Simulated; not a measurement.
# Transmission over the surface Brillouin zone: Σ5(210) grain boundary in fcc Pt with Al (substitutional)

Electrons pass Σ5(210) grain boundary in fcc Pt with Al (substitutional) along the stacking direction (PBE). Each point is one wave vector in the plane, which is kept on the way through; one spin is counted, at the Fermi level. The mesh has 18 × 18 points. Spin–orbit coupling is left out. The cell repeats in the plane, so there is one such atom to every 17 Å².

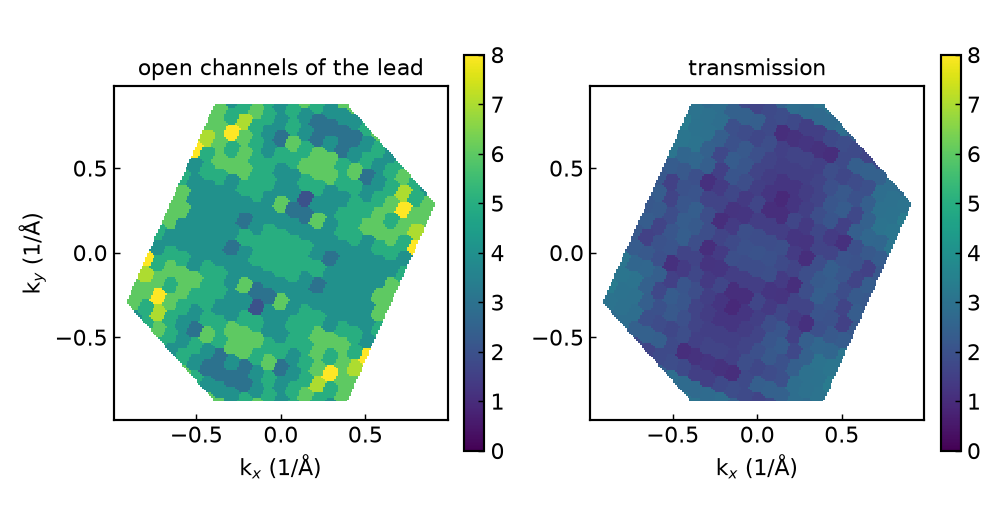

Averaged over the zone the lead offers 4.76 channels a cell and 1.9 pass, 41 %.

Values given without a source come from calculations.

Measured cost: 14 min on 4 threads of Intel Xeon Platinum 8259CL at 2.50GHz (Skylake/Cascade Lake), shared host (SCF and transmission, PBE, AlPt47, 48 atoms, k-mesh 7×7×1, cutoff 420 eV).
